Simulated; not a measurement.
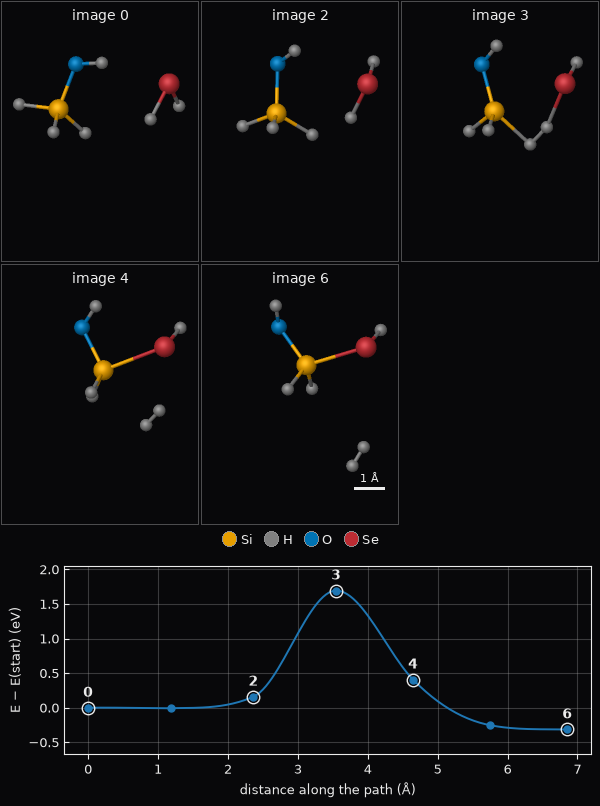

A nudged-elastic-band calculation for SiH$_{6}$SeO, made up at the start of SiH4O and H$_{2}$Se. Images are numbered from 0 (start) to 6 (end). A ball-and-stick model, seen at a tilt.

Method: RKS PBE0-D4/def2-SVP.

Input file:
```yaml
crystal:
  periodic: [false, false, false]
  atoms:
    - {symbol: Si, position_ang: [-1.087909, -0.999107, 0.275644]}
    - {symbol: H, position_ang: [-0.443696, -1.526611, -0.961754]}
    - {symbol: H, position_ang: [-2.406146, -1.649128, 0.461275]}
    - {symbol: H, position_ang: [-0.196510, -1.348129, 1.419229]}
    - {symbol: O, position_ang: [-1.366537, 0.616177, 0.183007]}
    - {symbol: H, position_ang: [2.330424, 0.786006, 0.479728]}
    - {symbol: Se, position_ang: [1.847128, 1.894702, -0.351989]}
    - {symbol: H, position_ang: [-0.583950, 1.167474, 0.051594]}
    - {symbol: H, position_ang: [1.907195, 1.058715, -1.556733]}
basis:
  gaussian: {orbitals: def2-SVP}
hamiltonian: {xc: pbe0, dispersion: d4}
neb:
  images: 5
  climbing: true
  max_iterations: 40
  initial_path: idpp
  final_atoms:
    - {symbol: Si, position_ang: [-0.608197, 0.201424, 0.254079]}
    - {symbol: H, position_ang: [1.378746, -2.892681, -0.271196]}
    - {symbol: H, position_ang: [-0.979192, -0.699085, -0.856490]}
    - {symbol: H, position_ang: [-0.412023, -0.542736, 1.523664]}
    - {symbol: O, position_ang: [-1.830976, 1.293505, 0.340126]}
    - {symbol: H, position_ang: [1.658362, -2.208033, -0.378952]}
    - {symbol: Se, position_ang: [1.429359, 1.158272, -0.091067]}
    - {symbol: H, position_ang: [-1.701688, 2.052659, 0.911605]}
    - {symbol: H, position_ang: [1.065609, 1.636776, -1.431768]}
```

Launched with:
```bash
dft run in.yaml --threads 4 --pin off --events-out ev --progress --plain --max-ram 9574MiB
```

> What happens along the path, and what is the barrier?

The highest point, image 3, lies 1.69 eV above the start and 2.01 eV above the end; the end is at −0.31 eV relative to the start. Breaking: H–Se (1.47 → 3.39 Å), H–Si (1.49 → 3.71 Å). Forming: H–H (3.89 → 0.75 Å), Se–Si (4.17 → 2.28 Å). The band converged in 21 iterations. The largest component of the band force went from 4.2 to 0.044 eV/Å. The climbing image converged on the top of the path. The largest force component is 0.49 eV/Å at the start and 0.46 eV/Å at the end; unless such forces sit on atoms held in place, that end is no minimum, and the barrier measured from it can be far off.

Limits of the set-up: the start holds two separate molecules, 2.6 Å apart at their closest, whose relative position is a soft coordinate.

The run took 2.6 min on 4 threads of Arm Neoverse V1, with other jobs on the host.
